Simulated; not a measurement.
## Run report: C₃H₉P (charge +1), geometry relaxation

- system: C₃H₉P, charge +1, multiplicity 2
- method: HF/3-21G, UHF

The geometry was optimised with HF/3-21G. Figures and captions count atoms from 1; the log counts them from 0 in places.

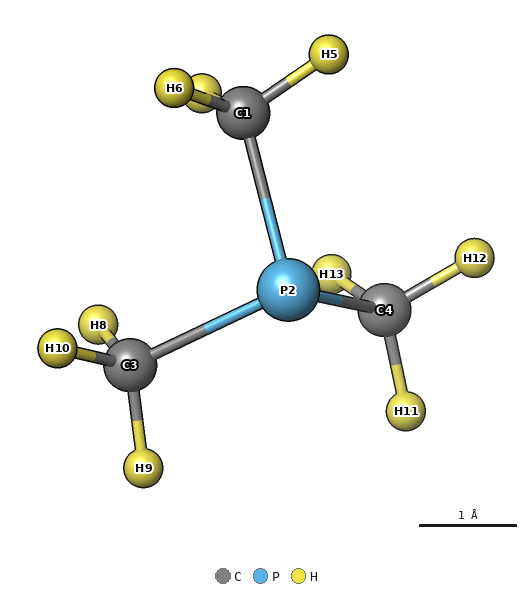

*The starting structure (ball-and-stick view, seen at a tilt; atoms are numbered from 1 in the order of the input).*

Input file:
```yaml
crystal:
  periodic: [false, false, false]
  atoms:
    - {symbol: C, position_ang: [-0.527194, 1.469670, -0.594599]}
    - {symbol: P, position_ang: [0.668468, -0.007590, -0.682916]}
    - {symbol: C, position_ang: [1.223870, -0.048912, 1.136293]}
    - {symbol: C, position_ang: [-0.603362, -1.421819, -0.637024]}
    - {symbol: H, position_ang: [-1.068091, 1.544711, -1.529792]}
    - {symbol: H, position_ang: [0.042747, 2.379327, -0.451499]}
    - {symbol: H, position_ang: [-1.232916, 1.356356, 0.220135]}
    - {symbol: H, position_ang: [0.373133, -0.036260, 1.807681]}
    - {symbol: H, position_ang: [1.804302, -0.946579, 1.309729]}
    - {symbol: H, position_ang: [1.850769, 0.811385, 1.335476]}
    - {symbol: H, position_ang: [-0.082196, -2.364044, -0.521337]}
    - {symbol: H, position_ang: [-1.146895, -1.440675, -1.573509]}
    - {symbol: H, position_ang: [-1.302635, -1.295571, 0.181362]}
basis:
  gaussian:
    orbitals: 3-21G.json
total_charge: 1
magnetization:
  spin_polarized: true
  initial_magnetization: 1
hamiltonian:
  xc: hf
relax: {}
```

Launch command:
```bash
dft run run.yaml --threads 1 --pin off --max-ram 3480MiB --events-out events.jsonl --progress --plain --runs-dir runs
```

The program's output:
```
The last accepted step is kept in runs//last_step.txt (removed where the run ends without a failure and the disk answers)
Functional definition: HF
  name "HF"
  exchange = exact_x
  correlation = 0
765 factors; integrals over basis functions are off by at most 5.3e-4 eV
mean field evaluation 1: about -12430.2669 eV, gradient 2.3e1 eV
mean field evaluation 2: about -12430.2563 eV, gradient 2.3e1 eV
mean field evaluation 4: about -12433.1204 eV, gradient 1.8e0 eV
mean field evaluation 8: about -12433.1722 eV, gradient 1.6e-3 eV
mean field -12433.17184659 eV, -456.9106378557 hartree, gradient 1.6e-5 eV, S^2 0.753459; 0 other end points of the search recorded, 0 dependent functions left out
the calculation of the forces begins
reference -12433.17184659 eV, -456.9106378557 hartree; 21, 20 occupied and 37, 38 virtual orbitals, 765 factors
relax step   1: F+E_penalty+E_count = -12433.17184659 eV  Δ(F+E_penalty+E_count) = +0.000e0 eV  max|allowed force component| = 3.036e0 eV/Å  Δτ_max = 0.0000 Å  (35 SCF iters, accepted)
these checks for a lower state are left out or cut short: starts, cluster_reference, orbital_swaps, neighbouring_geometries, increment
765 factors; integrals over basis functions are off by at most 5.4e-4 eV
mean field evaluation 16: about -12433.6752 eV, gradient 2.2e-5 eV
mean field -12433.67518350 eV, -456.9291351460 hartree, gradient 6.7e-5 eV, S^2 0.753767; 0 other end points of the search recorded, 0 dependent functions left out
the calculation of the forces begins
reference -12433.67518350 eV, -456.9291351460 hartree; 21, 20 occupied and 37, 38 virtual orbitals, 765 factors
relax step   2: F+E_penalty+E_count = -12433.67518350 eV  Δ(F+E_penalty+E_count) = -5.033e-1 eV  max|allowed force component| = 5.713e-1 eV/Å  Δτ_max = 0.1944 Å  (32 SCF iters, accepted)
these checks for a lower state are left out or cut short: starts, cluster_reference, orbital_swaps, neighbouring_geometries, increment
765 factors; integrals over basis functions are off by at most 5.3e-4 eV
mean field -12433.82085537 eV, -456.9344884884 hartree, gradient 7.0e-5 eV, S^2 0.754582; 0 other end points of the search recorded, 0 dependent functions left out
the calculation of the forces begins
reference -12433.82085537 eV, -456.9344884884 hartree; 21, 20 occupied and 37, 38 virtual orbitals, 765 factors
relax step   3: F+E_penalty+E_count = -12433.82085537 eV  Δ(F+E_penalty+E_count) = -1.457e-1 eV  max|allowed force component| = 3.631e-1 eV/Å  Δτ_max = 0.1520 Å  (32 SCF iters, accepted)
these checks for a lower state are left out or cut short: starts, cluster_reference, orbital_swaps, neighbouring_geometries, increment
765 factors; integrals over basis functions are off by at most 5.5e-4 eV
mean field -12433.90016162 eV, -456.9374029395 hartree, gradient 7.5e-5 eV, S^2 0.756519; 0 other end points of the search recorded, 0 dependent functions left out
the calculation of the forces begins
reference -12433.90016162 eV, -456.9374029395 hartree; 21, 20 occupied and 37, 38 virtual orbitals, 765 factors
relax step   4: F+E_penalty+E_count = -12433.90016162 eV  Δ(F+E_penalty+E_count) = -7.931e-2 eV  max|allowed force component| = 1.221e-1 eV/Å  Δτ_max = 0.1872 Å  (32 SCF iters, accepted)
these checks for a lower state are left out or cut short: starts, cluster_reference, orbital_swaps, neighbouring_geometries, increment
765 factors; integrals over basis functions are off by at most 5.5e-4 eV
mean field evaluation 32: about -12433.9056 eV, gradient 4.8e-2 eV
mean field -12433.90557323 eV, -456.9376018123 hartree, gradient 7.3e-5 eV, S^2 0.756901; 0 other end points of the search recorded, 0 dependent functions left out
the calculation of the forces begins
reference -12433.90557323 eV, -456.9376018123 hartree; 21, 20 occupied and 37, 38 virtual orbitals, 765 factors
relax step   5: F+E_penalty+E_count = -12433.90557323 eV  Δ(F+E_penalty+E_count) = -5.412e-3 eV  max|allowed force component| = 1.088e-1 eV/Å  Δτ_max = 0.0313 Å  (25 SCF iters, accepted)
these checks for a lower state are left out or cut short: starts, cluster_reference, orbital_swaps, neighbouring_geometries, increment
765 factors; integrals over basis functions are off by at most 5.5e-4 eV
mean field -12433.90597130 eV, -456.9376164412 hartree, gradient 7.5e-5 eV, S^2 0.756678; 0 other end points of the search recorded, 0 dependent functions left out
the calculation of the forces begins
reference -12433.90597130 eV, -456.9376164412 hartree; 21, 20 occupied and 37, 38 virtual orbitals, 765 factors
relax step   6: F+E_penalty+E_count = -12433.90597130 eV  Δ(F+E_penalty+E_count) = -3.981e-4 eV  max|allowed force component| = 5.518e-2 eV/Å  Δτ_max = 0.0086 Å  (27 SCF iters, accepted)
these checks for a lower state are left out or cut short: starts, cluster_reference, orbital_swaps, neighbouring_geometries, increment
765 factors; integrals over basis functions are off by at most 5.5e-4 eV
mean field -12433.90615747 eV, -456.9376232828 hartree, gradient 7.5e-5 eV, S^2 0.756739; 0 other end points of the search recorded, 0 dependent functions left out
the calculation of the forces begins
reference -12433.90615747 eV, -456.9376232828 hartree; 21, 20 occupied and 37, 38 virtual orbitals, 765 factors
relax step   7: F+E_penalty+E_count = -12433.90615747 eV  Δ(F+E_penalty+E_count) = -1.862e-4 eV  max|allowed force component| = 3.840e-3 eV/Å  Δτ_max = 0.0020 Å  (27 SCF iters, accepted)
```

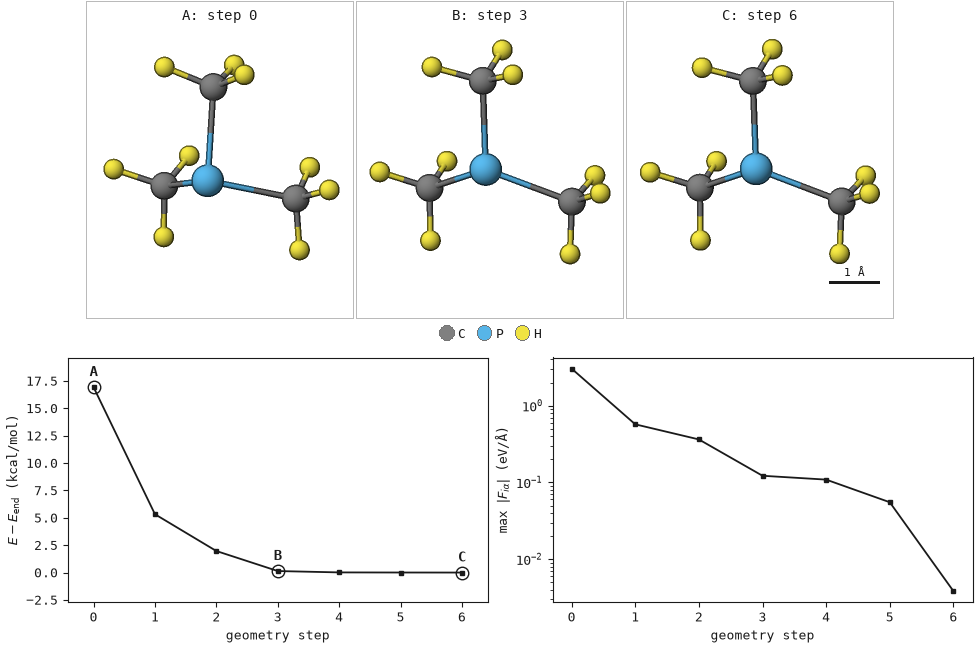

*Frames of the relaxation (ball-and-stick view, seen at a tilt) above the curves, on which the letters mark them (the first geometry is step 0 here and step 1 in the log).*

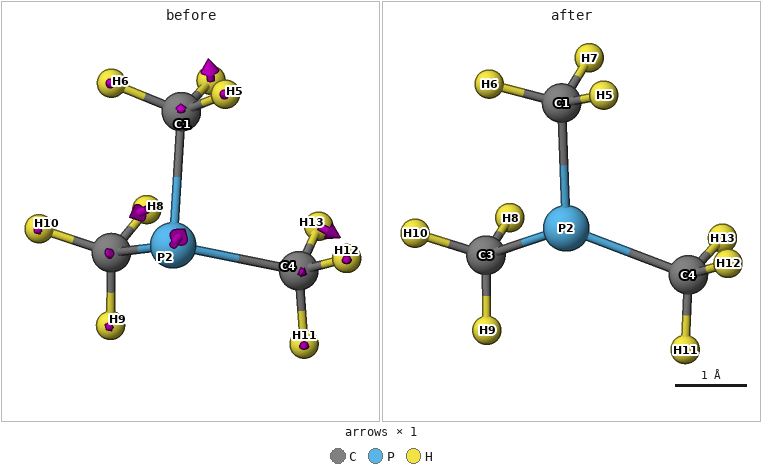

*Before (left) and after (right) the relaxation, at one scale (ball-and-stick view, seen at a tilt). The pink arrows give the displacements, at true length.*

The largest move after the best rigid fit is that of P2, 0.46 Å. By element the largest moves are P 0.46 Å, H 0.36 Å, C 0.13 Å. Distances before and after: C1–P2 1.903 → 1.863 Å. Among the angles that change: C1–P2–C3 99.0° → 113.9°. The energy falls by 16.9 kcal/mol in 6 geometry steps. The largest force component goes from 3 to 0.0038 eV/Å. (Atoms are counted from 1 in the order of the input.)

```
765 factors; integrals over basis functions are off by at most 5.5e-4 eV
mean field -12433.90615747 eV, -456.9376232828 hartree, gradient 7.5e-5 eV, S^2 0.756739; 1 other end points of the search recorded, 0 dependent functions left out
the calculation of the forces begins
reference -12433.90615747 eV, -456.9376232828 hartree; 21, 20 occupied and 37, 38 virtual orbitals, 765 factors
Total energy: -12433.90615747 eV, -456.9376232828 hartree
Atom 0 at    -0.584216     1.587076    -0.626724 Å, force    -0.003055     0.001799     0.001751 eV/Å
Atom 1 at     0.346466    -0.003932    -0.353955 Å, force     0.000487    -0.000004    -0.000499 eV/Å
Atom 2 at     1.306523    -0.052653     1.242226 Å, force    -0.000941    -0.000029     0.003840 eV/Å
Atom 3 at    -0.666468    -1.535057    -0.672549 Å, force    -0.003143    -0.001689     0.001704 eV/Å
Atom 4 at    -1.017735     1.581595    -1.617156 Å, force     0.000872    -0.000425     0.000965 eV/Å
Atom 5 at     0.098473     2.420275    -0.533775 Å, force    -0.000314    -0.001317    -0.000191 eV/Å
Atom 6 at    -1.370598     1.675900     0.114722 Å, force     0.002476    -0.000427    -0.002215 eV/Å
Atom 7 at     0.615784    -0.046682     2.078213 Å, force     0.001995    -0.000016    -0.002691 eV/Å
Atom 8 at     1.904585    -0.952866     1.271593 Å, force    -0.000733     0.000970    -0.000626 eV/Å
Atom 9 at     1.951184     0.813537     1.297482 Å, force    -0.000785    -0.000911    -0.000653 eV/Å
Atom 10 at    -0.028639    -2.405399    -0.604698 Å, force    -0.000246     0.001337    -0.000150 eV/Å
Atom 11 at    -1.098411    -1.477673    -1.662022 Å, force     0.000895     0.000349     0.000973 eV/Å
Atom 12 at    -1.456948    -1.604120     0.066641 Å, force     0.002492     0.000364    -0.002208 eV/Å
Dipole moment:    -0.005622     0.000064     0.005743 e Å
```

Trajectory as extended XYZ (Å, eV, eV/Å), 7 frames, from step=1 to step=7:
```
13
Properties=species:S:1:pos:R:3:forces:R:3 step=1 energy=-12433.17185
C    -0.5272    1.4697   -0.5946    0.6413   0.9086  -1.3642
P     0.6685   -0.0076   -0.6829   -2.9719   0.0337   3.0362
C     1.2239   -0.0489    1.1363    1.7370  -0.0417  -0.2811
C    -0.6034   -1.4218   -0.6370    0.5935  -0.9006  -1.3909
H    -1.0681    1.5447   -1.5298   -0.0206   0.0487   0.0747
H     0.0427    2.3793   -0.4515   -0.0911  -0.0044   0.0061
H    -1.2329    1.3564    0.2201    0.2874  -0.5070   0.0963
H     0.3731   -0.0363    1.8077   -0.3151   0.0157  -0.4993
H     1.8043   -0.9466    1.3097   -0.0286   0.0557   0.0666
H     1.8508    0.8114    1.3355   -0.0316  -0.0560   0.0651
H    -0.0822   -2.3640   -0.5213   -0.0908   0.0089   0.0064
H    -1.1469   -1.4407   -1.5735   -0.0231  -0.0497   0.0732
H    -1.3026   -1.2956    0.1814    0.3137   0.4880   0.1109
13
Properties=species:S:1:pos:R:3:forces:R:3 step=2 energy=-12433.67518
C    -0.5424    1.5413   -0.6343    0.1902  -0.5713   0.2463
P     0.5325   -0.0060   -0.5440    0.0133  -0.0001  -0.0136
C     1.2941   -0.0514    1.1810   -0.4907   0.0192  -0.4267
C    -0.6223   -1.4913   -0.6788    0.2198   0.5530   0.2628
H    -1.0865    1.5866   -1.5643    0.0310   0.0071  -0.0345
H     0.0407    2.4335   -0.4702    0.0287   0.0054  -0.0367
H    -1.2200    1.3676    0.1981   -0.2188   0.4652  -0.1347
H     0.3996   -0.0368    1.7991    0.3347  -0.0149   0.4125
H     1.8510   -0.9612    1.3396    0.0378   0.0012  -0.0278
H     1.8982    0.8226    1.3657    0.0377  -0.0024  -0.0279
H    -0.0871   -2.4174   -0.5416    0.0285  -0.0058  -0.0369
H    -1.1674   -1.4805   -1.6092    0.0306  -0.0077  -0.0347
H    -1.2903   -1.3068    0.1590   -0.2429  -0.4488  -0.1481
13
Properties=species:S:1:pos:R:3:forces:R:3 step=3 energy=-12433.82085
C    -0.5593    1.5626   -0.6335    0.0286  -0.3277   0.2243
P     0.4761   -0.0054   -0.4864   -0.3439   0.0039   0.3513
C     1.3025   -0.0520    1.2069   -0.3631   0.0119  -0.1629
C    -0.6403   -1.5117   -0.6786    0.0456   0.3191   0.2337
H    -1.0595    1.5938   -1.5903    0.0211  -0.0094   0.0019
H     0.0619    2.4364   -0.5017    0.0084  -0.0189  -0.0104
H    -1.2941    1.4980    0.1736    0.1227   0.1804  -0.2661
H     0.4805   -0.0409    1.9278    0.3402  -0.0082  -0.0512
H     1.8816   -0.9571    1.3172   -0.0017   0.0104  -0.0206
H     1.9285    0.8176    1.3432   -0.0022  -0.0097  -0.0209
H    -0.0660   -2.4205   -0.5732    0.0094   0.0187  -0.0098
H    -1.1409   -1.4884   -1.6355    0.0215   0.0081   0.0022
H    -1.3712   -1.4323    0.1307    0.1133  -0.1787  -0.2714
13
Properties=species:S:1:pos:R:3:forces:R:3 step=4 energy=-12433.90016
C    -0.5830    1.5917   -0.6315    0.0909  -0.0728  -0.0373
P     0.3644   -0.0041   -0.3723   -0.1095   0.0012   0.1119
C     1.3132   -0.0528    1.2429    0.0051   0.0017  -0.1221
C    -0.6655   -1.5396   -0.6775    0.0946   0.0689  -0.0352
H    -1.0310    1.5874   -1.6181    0.0965   0.0218   0.0696
H     0.0930    2.4319   -0.5270   -0.0474  -0.0863  -0.0702
H    -1.3624    1.6626    0.1165   -0.0477  -0.0101   0.0569
H     0.6082   -0.0462    2.0645   -0.0604   0.0009   0.0444
H     1.9053   -0.9593    1.2846   -0.0107   0.1148  -0.0365
H     1.9523    0.8195    1.3106   -0.0167  -0.1130  -0.0398
H    -0.0347   -2.4170   -0.5983   -0.0428   0.0908  -0.0676
H    -1.1120   -1.4827   -1.6631    0.0952  -0.0289   0.0688
H    -1.4480   -1.5914    0.0688   -0.0471   0.0109   0.0572
13
Properties=species:S:1:pos:R:3:forces:R:3 step=5 energy=-12433.90557
C    -0.5856    1.5909   -0.6283   -0.0325  -0.0634   0.0826
P     0.3426   -0.0039   -0.3500   -0.0074   0.0001   0.0075
C     1.3098   -0.0528    1.2452   -0.1088   0.0028   0.0072
C    -0.6680   -1.5388   -0.6743   -0.0292   0.0626   0.0844
H    -1.0175    1.5810   -1.6189    0.0027   0.0176  -0.0152
H     0.1002    2.4208   -0.5340    0.0017   0.0169  -0.0161
H    -1.3740    1.6829    0.1128    0.0435  -0.0052  -0.0407
H     0.6207   -0.0469    2.0845    0.0378  -0.0003  -0.0463
H     1.9055   -0.9541    1.2706    0.0229   0.0001   0.0048
H     1.9521    0.8147    1.2965    0.0229  -0.0014   0.0048
H    -0.0269   -2.4060   -0.6049    0.0009  -0.0165  -0.0166
H    -1.0982   -1.4770   -1.6637    0.0018  -0.0173  -0.0157
H    -1.4607   -1.6109    0.0645    0.0437   0.0041  -0.0406
13
Properties=species:S:1:pos:R:3:forces:R:3 step=6 energy=-12433.90597
C    -0.5838    1.5857   -0.6261   -0.0068   0.0519  -0.0331
P     0.3479   -0.0039   -0.3554   -0.0111   0.0001   0.0113
C     1.3053   -0.0526    1.2412    0.0552  -0.0019   0.0282
C    -0.6660   -1.5337   -0.6719   -0.0095  -0.0505  -0.0346
H    -1.0179    1.5827   -1.6169    0.0067  -0.0140   0.0177
H     0.0976    2.4208   -0.5342   -0.0040  -0.0220   0.0074
H    -1.3704    1.6754    0.1150    0.0060  -0.0112   0.0025
H     0.6153   -0.0467    2.0778   -0.0073   0.0003  -0.0107
H     1.9051   -0.9523    1.2724   -0.0200   0.0091  -0.0086
H     1.9516    0.8129    1.2983   -0.0204  -0.0078  -0.0089
H    -0.0295   -2.4059   -0.6052   -0.0028   0.0220   0.0080
H    -1.0986   -1.4787   -1.6618    0.0074   0.0131   0.0181
H    -1.4568   -1.6036    0.0669    0.0066   0.0108   0.0028
13
Properties=species:S:1:pos:R:3:forces:R:3 step=7 energy=-12433.90616
C    -0.5842    1.5871   -0.6267   -0.0031   0.0018   0.0018
P     0.3465   -0.0039   -0.3540    0.0005   0.0000  -0.0005
C     1.3065   -0.0527    1.2422   -0.0009   0.0000   0.0038
C    -0.6665   -1.5351   -0.6725   -0.0031  -0.0017   0.0017
H    -1.0177    1.5816   -1.6172    0.0009  -0.0004   0.0010
H     0.0985    2.4203   -0.5338   -0.0003  -0.0013  -0.0002
H    -1.3706    1.6759    0.1147    0.0025  -0.0004  -0.0022
H     0.6158   -0.0467    2.0782    0.0020   0.0000  -0.0027
H     1.9046   -0.9529    1.2716   -0.0007   0.0010  -0.0006
H     1.9512    0.8135    1.2975   -0.0008  -0.0009  -0.0007
H    -0.0286   -2.4054   -0.6047   -0.0002   0.0013  -0.0001
H    -1.0984   -1.4777   -1.6620    0.0009   0.0003   0.0010
H    -1.4569   -1.6041    0.0666    0.0025   0.0004  -0.0022
```

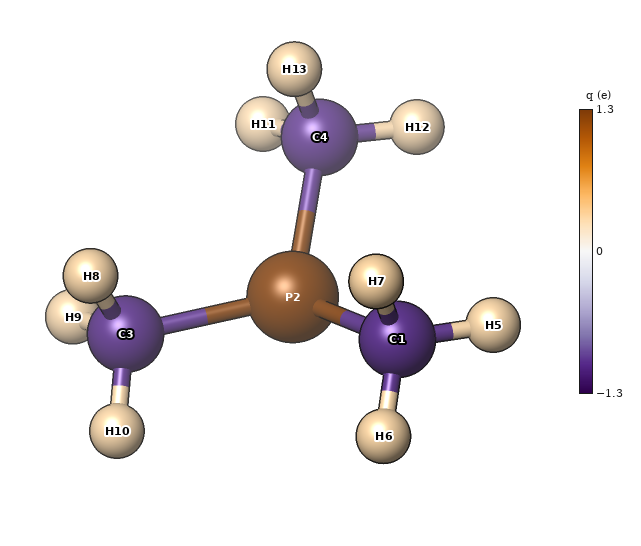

*Mulliken charges, as the colour of each atom (ball-and-stick view, seen at a tilt; atoms are numbered from 1 in the order of the input).*

By element: C −1.02, P +1.28 and H +0.31 e.

Key numbers:

- outcome: converged
- total energy: −456.937623 hartree
- basis functions: 58
- largest force: 0.004 eV/Å
- ⟨S²⟩: 0.757
- SCF solution under orbital rotations: stable
- hardware: 1 thread of Arm Neoverse V2, 24 GiB of memory available, shared host
- wall time: 7.2 s
- peak memory: 0.12 GiB
